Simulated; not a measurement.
CH$_{7}$AlO: several calculations on one system

Part 1: Relaxation

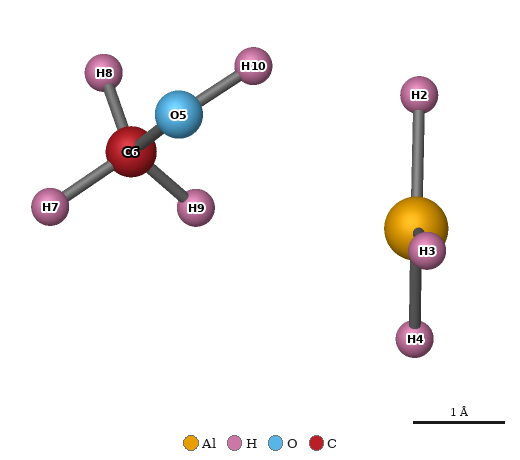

CH7AlO, before the relaxation. The picture is a ball-and-stick view, seen from a free direction.

The run was meant to prepare an end point of a later path (reaction) calculation, from a guessed geometry; whether the relaxed structure still is that end point isn't judged here.

The calculation used RKS PBE-D4/6-31G*.

Input file:
```yaml
crystal:
  periodic: [false, false, false]
  atoms:
    - { symbol: Al, position_ang: [0.136316, 0.393965, -0.153342] }
    - { symbol: H, position_ang: [-0.378895, 0.089707, 1.30683] }
    - { symbol: H, position_ang: [1.598022, 1.008346, -0.366581] }
    - { symbol: H, position_ang: [-0.888292, 0.198262, -1.373792] }
    - { symbol: O, position_ang: [0.392684, -2.400779, 0.791373] }
    - { symbol: C, position_ang: [-0.671758, -3.234823, 0.310985] }
    - { symbol: H, position_ang: [-0.214432, -3.947954, -0.392397] }
    - { symbol: H, position_ang: [-1.144671, -3.803801, 1.134297] }
    - { symbol: H, position_ang: [-1.452584, -2.664029, -0.226845] }
    - { symbol: H, position_ang: [-0.01069, -1.736994, 1.413972] }
basis:
  gaussian: { orbitals: "6-31G*" }
hamiltonian:
  xc: pbe
  dispersion: d4
relax:
  f_tol: 0.03
  max_steps: 50
```

Command:
```bash
dft run input.yaml --threads 1 --pin off --max-ram 2048MiB --backend cpu --events-out ev --progress --plain --runs-dir out
```

> What does the optimiser find from here?

The atom that moves furthest after the best rigid fit is H3 (1.45 Å). By element the largest moves are H 1.45 Å, O 0.81 Å, Al 0.51 Å, C 0.34 Å. Near-neighbour distances that change, for instance: Al1–O5 2.961 → 2.032 Å, Al1–C6 3.747 → 2.982 Å, Al1–H2 1.578 → 1.616 Å, O5–C6 1.435 → 1.453 Å. New bonds form, among them: Al1–O5 (2.96 → 2.03 Å). Bond angles that change, for instance: H3–Al1–H4 121.9° → 116.7°, H8–C6–H9 109.0° → 111.3°, C6–O5–H10 107.2° → 109.4°. The energy falls by 0.755 eV in 17 accepted moves (19 points after the start). Largest force component: 0.77 eV/Å at the start, 0.018 eV/Å at the end. The line search rejected the trial steps at points 10, 13 of the run, counted from 0.

The structure at the end:

```xyz
10

Al    0.1361   -0.0814    0.0438
H     0.1116    0.8238    1.3821
H     1.5308   -0.3984   -0.6992
H    -1.1959   -0.0636   -0.8818
O    -0.1667   -1.8552    0.9871
C    -0.5022   -2.9926    0.1471
H     0.3297   -3.0879   -0.5641
H    -0.5704   -3.8992    0.7689
H    -1.4412   -2.8116   -0.4023
H    -0.8662   -1.7320    1.6629
```

After the run, drawn alike:

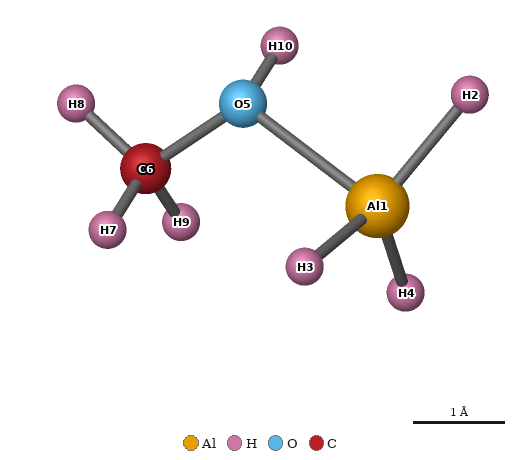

Part 2: Relaxation

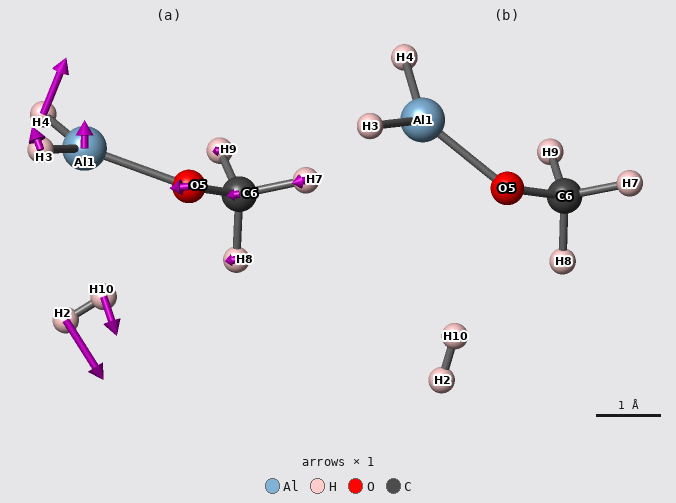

The structure of CH7AlO before (left) and after (right) a relaxation, at one scale. The purple arrows give the displacements, at their true length.

The picture is a ball-and-stick view, seen at a tilt.

The run was meant to prepare an end point of a later path (reaction) calculation, from a guessed geometry; whether the relaxed structure still is that end point isn't judged here.

These are results of RKS PBE-D4/6-31G* in the program, not measurements. Settings: no spin polarisation; force threshold 0.03 eV/Å; at most 50 steps.

Question: Summarise the run.

Answer: H2 moves most after the best rigid fit: 1.12 Å. Largest moves by element: H 1.12 Å, Al 0.45 Å, O 0.32 Å, C 0.20 Å. Some distances before and after: H2–H10 0.715 → 0.753 Å, Al1–O5 1.759 → 1.726 Å. Among other motions, groups turn about O5–C6 by about 25°. After 25 accepted moves (27 points after the start) the energy has fallen by 10.2 kJ/mol. Largest force component: 1.3 eV/Å at the start, 0.02 eV/Å at the end. The line search rejected the trial steps at points 18, 23 of the run, counted from 0. The forces were under the threshold at step 10 (counted from 0), but the run went on from there.

Limits of the set-up: the start holds two separate molecules, 2.2 Å apart at their closest, whose relative position is a soft coordinate.

Part 3: Path

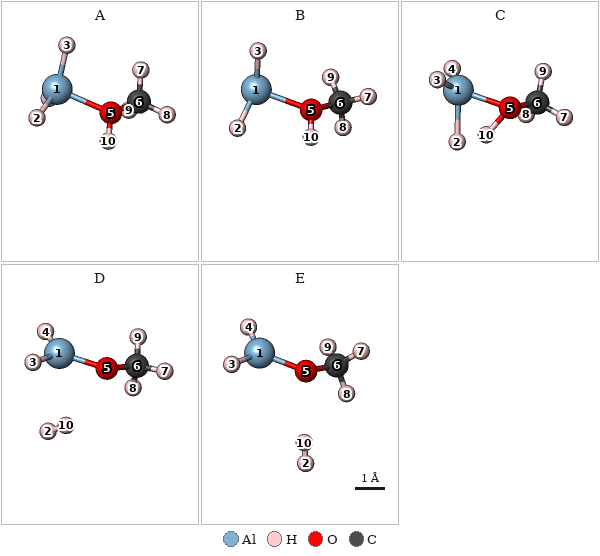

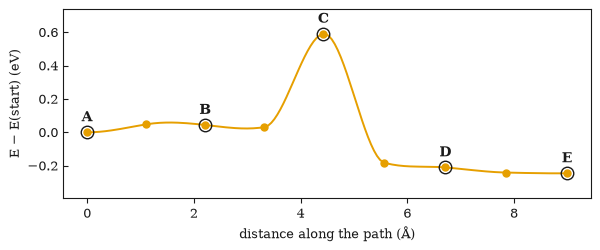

NEB run on CH$_{7}$AlO. Images are numbered from 0 (start) to 8 (end). Frames A to E are images 0, 2, 4, 6, 8. The picture is a ball-and-stick view, seen at a tilt.

The calculation used RKS PBE-D4/6-31G* in the program. Settings: 7 movable images; climbing image; force threshold 0.05 eV/Å; iteration limit 60; starting path through a guess of the saddle point.

> Describe the mechanism and the energy profile.

The highest point, image 4, lies 0.59 eV above the start and 0.84 eV above the end; the end is at −0.25 eV relative to the start. The path has more than one stage, and so few images may leave a stage unresolved. Breaking: Al1–H2 (1.62 → 1.80 at the top → 4.14 Å), O5–H10 (0.98 → 1.27 at the top → 2.48 Å). Forming: H2–H10 (2.75 → 1.06 at the top → 0.75 Å). The band converged in 15 iterations. The largest component of the band force went from 5.2 to 0.037 eV/Å. The climbing image converged on the top of the path. Its vibrational analysis gives one imaginary mode (1107i cm⁻¹), as a transition state must have.

Cost: 2.7 min on 1 thread of AMD EPYC 7R43 64-Core Processor (Zen 3), with other jobs on the host, peak memory 0.13 GiB.
